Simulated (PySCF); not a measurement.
**Excited-state calculation, with input and output: C₂H₉AsGaNO**

C₂H₉AsGaNO, computed with TDDFT PBE0/def2-SVPD, vertical, gas phase, core orbitals frozen in the response (PySCF 2.14.0).

Some settings of this run were made unusual or wrong on purpose. The geometry comes from this level: GFN2-xTB, altered.

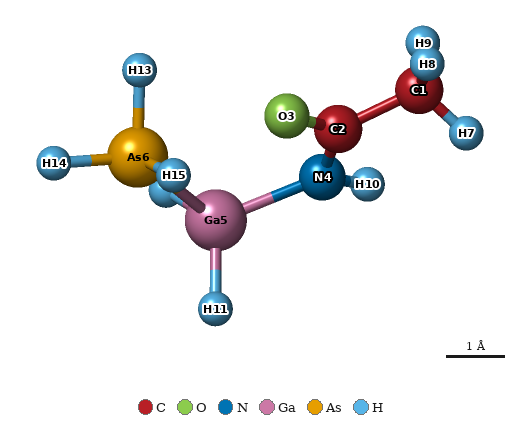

**Figure 1.** The structure (ball-and-stick view, seen at a tilt; atoms are numbered from 1 in the order of the input). Sticks mark near contacts.

**The input**
```
{"job": {"kind": "uv", "xc": "PBE0", "basis": "def2-SVPD", "nstates": 3, "ntriplets": 0, "tda": false, "scf": {"level_shift": 0.9, "max_cycle": 61}}, "charge": 0, "multiplicity": 1}
C     -2.590050     0.497582     0.356146
C     -1.107488     0.102808     0.082107
O     -0.167111     0.946468     0.241625
N     -0.826809    -1.182728    -0.320432
Ga     1.117546    -1.499396    -0.599326
As     2.508894     0.734439     0.124670
H     -3.256270     0.135739    -0.470346
H     -2.670208     1.611762     0.451108
H     -2.922279     0.026005     1.318287
H     -1.655883    -1.811304    -0.419892
H      1.496086    -1.542695    -2.153405
H      1.671119    -2.579886     0.443117
H      2.212341     1.449494     1.437709
H      4.021457     1.157752     0.192617
H      2.164108     1.962189    -0.706555
```

The first line tells a small driver script what to run in PySCF; the rest is the geometry in Å.

Machine: 1 CPU thread, shared host.

Launch command:
```bash
OMP_NUM_THREADS=1 python <driver script> task.json out
```

**What the program printed**
```
final grid: 119328 points
cycle   1  E = -4370.6062390647  dE = -8.559e-01  |g| = 1.106e+00  |ddm| = 4.718e+00
cycle   2  E = -4370.8593576484  dE = -2.531e-01  |g| = 4.859e-01  |ddm| = 1.793e+00
cycle   3  E = -4370.9000623412  dE = -4.070e-02  |g| = 2.103e-01  |ddm| = 6.628e-01
cycle   4  E = -4370.9107667484  dE = -1.070e-02  |g| = 9.898e-02  |ddm| = 3.454e-01
cycle   5  E = -4370.9138336361  dE = -3.067e-03  |g| = 4.654e-02  |ddm| = 2.232e-01
cycle   6  E = -4370.9149490303  dE = -1.115e-03  |g| = 2.806e-02  |ddm| = 1.251e-01
cycle   7  E = -4370.9154363128  dE = -4.873e-04  |g| = 1.873e-02  |ddm| = 7.912e-02
cycle   8  E = -4370.9156680472  dE = -2.317e-04  |g| = 1.282e-02  |ddm| = 5.159e-02
cycle   9  E = -4370.9157794535  dE = -1.114e-04  |g| = 8.914e-03  |ddm| = 3.673e-02
cycle  10  E = -4370.9158343170  dE = -5.486e-05  |g| = 6.584e-03  |ddm| = 2.371e-02
cycle  11  E = -4370.9158628230  dE = -2.851e-05  |g| = 4.727e-03  |ddm| = 1.584e-02
cycle  12  E = -4370.9158775333  dE = -1.471e-05  |g| = 3.431e-03  |ddm| = 1.068e-02
cycle  13  E = -4370.9158851462  dE = -7.613e-06  |g| = 2.591e-03  |ddm| = 7.649e-03
cycle  14  E = -4370.9158892550  dE = -4.109e-06  |g| = 1.934e-03  |ddm| = 5.381e-03
cycle  15  E = -4370.9158915000  dE = -2.245e-06  |g| = 1.418e-03  |ddm| = 3.855e-03
cycle  16  E = -4370.9158926942  dE = -1.194e-06  |g| = 1.089e-03  |ddm| = 2.790e-03
cycle  17  E = -4370.9158933571  dE = -6.630e-07  |g| = 8.216e-04  |ddm| = 2.086e-03
cycle  18  E = -4370.9158937257  dE = -3.686e-07  |g| = 6.217e-04  |ddm| = 1.529e-03
cycle  19  E = -4370.9158939317  dE = -2.060e-07  |g| = 4.712e-04  |ddm| = 1.140e-03
cycle  20  E = -4370.9158940481  dE = -1.163e-07  |g| = 3.549e-04  |ddm| = 8.602e-04
cycle  21  E = -4370.9158941132  dE = -6.515e-08  |g| = 2.694e-04  |ddm| = 6.442e-04
cycle  22  E = -4370.9158941501  dE = -3.684e-08  |g| = 2.054e-04  |ddm| = 4.857e-04
cycle  23  E = -4370.9158941711  dE = -2.107e-08  |g| = 1.561e-04  |ddm| = 3.657e-04
cycle  24  E = -4370.9158941832  dE = -1.202e-08  |g| = 1.188e-04  |ddm| = 2.765e-04
cycle  25  E = -4370.9158941901  dE = -6.899e-09  |g| = 9.035e-05  |ddm| = 2.084e-04
cycle  26  E = -4370.9158941941  dE = -3.992e-09  |g| = 6.886e-05  |ddm| = 1.588e-04
cycle  27  E = -4370.9158941963  dE = -2.279e-09  |g| = 5.242e-05  |ddm| = 1.205e-04
cycle  28  E = -4370.9158941976  dE = -1.301e-09  |g| = 3.978e-05  |ddm| = 9.152e-05
cycle  29  E = -4370.9158941984  dE = -7.603e-10  |g| = 3.027e-05  |ddm| = 6.963e-05
level shift removed, Fock matrix diagonalised once more
converged SCF energy = -4370.9158941984

Static polarisability (au): isotropic 108.998, principal 84.394 111.846 130.753

Singlet excitations
state   eV       nm        f      main configurations
  1   5.1129    242.5   0.00380   H->L 0.98
  2   5.5371    223.9   0.11388   H-1->L 0.89
  3   5.6480    219.5   0.00895   H-1->L+3 0.64, H-1->L+1 0.10
```

**What the run reported**

| quantity | value |
| --- | --- |
| outcome | converged |
| total energy | −4370.915894 hartree |
| HOMO | −7.22 eV |
| LUMO | −0.87 eV |
| dipole moment | 1.07 D |
| mean polarisability | 109.00 a.u. |
| lowest excitation | 5.11 eV |
| wall time | 79 s |
| peak memory | 0.91 GiB |

Some settings of this run were drawn to be unusual or wrong. It converged; results that depend on the unusual settings are not reference values. Spin–orbit coupling is left out, which matters for the heavy atoms.

Hardware used: one thread of Arm Neoverse V2. The machine was shared with other jobs.
